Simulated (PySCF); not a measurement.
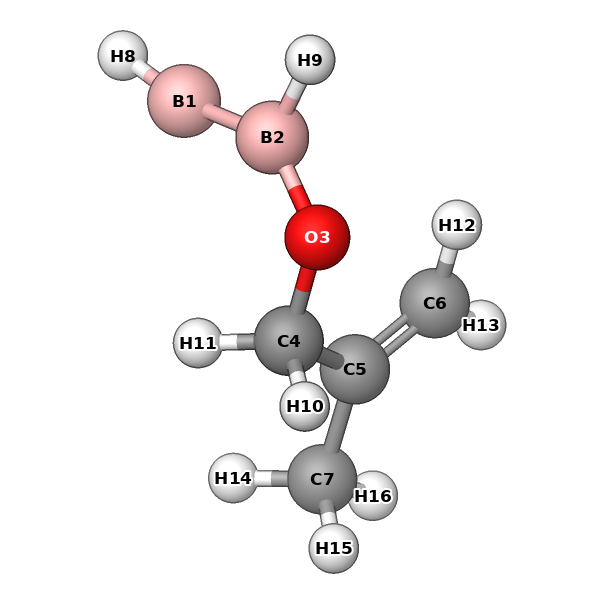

Charge 0, doublet. The computed structure is the end point of a GFN2-xTB optimisation. No frequency run is at hand to confirm it as a minimum. Level of theory: UKS B3LYP, pcH-1 on B C H O, non-relativistic (PySCF 2.14.0).

Give the isotropic hyperfine couplings (Fermi-contact term alone) of B1, B2, O3, C4, C5, C6, C7, H8, H9, H10, H11, H12, H13, H14, H15, H16.

| atom | isotope | a_iso (MHz) |
| --- | --- | --- |
| B1 | 11B | 33.8 |
| B2 | 11B | −22.1 |
| O3 | 17O | −9.3 |
| C4 | 13C | −2.8 |
| C5 | 13C | 2.5 |
| C6 | 13C | 1.0 |
| C7 | 13C | 0.4 |
| H8 | 1H | −49.1 |
| H9 | 1H | −20.5 |
| H10 | 1H | 4.1 |
| H11 | 1H | 0.4 |
| H12 | 1H | 1.3 |
| H13 | 1H | 0.1 |
| H14 | 1H | 0.5 |
| H15 | 1H | 0.5 |
| H16 | 1H | 0.1 |

The geometry is semi-empirical. Around B such bond lengths and angles can be off by a tenth of an ångström or more and by several degrees, and values that hang on the shape move with them.

Run time: the PySCF run behind this (16 atoms in its input) needed 55 s of wall time on one thread of Arm Neoverse V1, with a peak memory of 0.97 GiB. The host was shared with other jobs.
